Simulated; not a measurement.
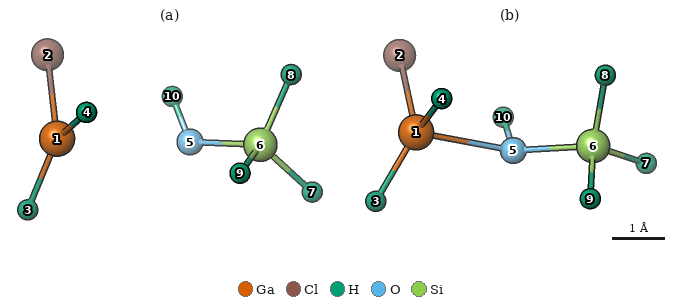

The structure of GaSiH₆OCl before (left) and after (right) a relaxation, at one scale.

The picture is a ball-and-stick view, seen from a free direction.

The run was meant to prepare an end point of a later path (reaction) calculation, from a guessed geometry; whether the relaxed structure still is that end point isn't judged here.

Computed with RKS PBE-D4/def2-SVP.

The input:
```yaml
crystal:
  periodic: [false, false, false]
  atoms:
    - { symbol: Ga, position_ang: [0.055891, 0.405523, -0.033958] }
    - { symbol: Cl, position_ang: [-0.064855, 0.504515, 2.191703] }
    - { symbol: H, position_ang: [1.499363, 0.601406, -0.613858] }
    - { symbol: H, position_ang: [-1.357913, 0.27234, -0.706131] }
    - { symbol: O, position_ang: [0.302498, -2.424979, 0.835245] }
    - { symbol: Si, position_ang: [-0.69738, -3.505791, -0.000206] }
    - { symbol: H, position_ang: [0.062094, -4.77563, -0.241412] }
    - { symbol: H, position_ang: [-1.952427, -3.800027, 0.772786] }
    - { symbol: H, position_ang: [-1.059806, -2.903778, -1.327945] }
    - { symbol: H, position_ang: [-0.038566, -2.011178, 1.667276] }
basis:
  gaussian: { orbitals: def2-SVP }
hamiltonian:
  xc: pbe
  dispersion: d4
relax:
  f_tol: 0.03
  max_steps: 50
```

Launched with:
```bash
dft run input.yaml --threads 4 --pin off --max-ram 5120MiB --backend cpu --events-out ev --progress --plain --runs-dir out
```

Summarise the run.

Answer. Over 15 accepted moves (17 points after the start) the energy falls by 0.454 eV. The largest force component goes from 0.65 to 0.024 eV/Å. The line search rejected the trial steps at points 3, 10 of the run, counted from 0. The forces were under the threshold at step 9 (counted from 0), but the run went on from there. The atom that moves furthest after the best rigid fit is H8 (0.69 Å). By element the largest moves are H 0.69 Å, O 0.51 Å, Ga 0.41 Å, Cl 0.35 Å, Si 0.18 Å. Near-neighbour distances that change, for instance: Ga1–O5 2.971 → 2.156 Å, Ga1–Si6 3.983 → 3.459 Å, O5–Si6 1.693 → 1.726 Å, Ga1–Cl2 2.231 → 2.245 Å. New bonds form, among them: Ga1–O5 (2.97 → 2.16 Å). Among the angles between lasting bonds that change: O5–Si6–H9 108.8° → 104.3°, H3–Ga1–H4 132.9° → 129.4°, H7–Si6–H9 108.6° → 111.6°. Among other motions, groups turn about O5–Si6 by about 65°. Cost: 25 s on 4 threads of Arm Neoverse V1, on a shared host, peak memory 0.17 GiB.

Limits of the set-up: the start holds two separate molecules, 2.6 Å apart at their closest, whose relative position is a soft coordinate.
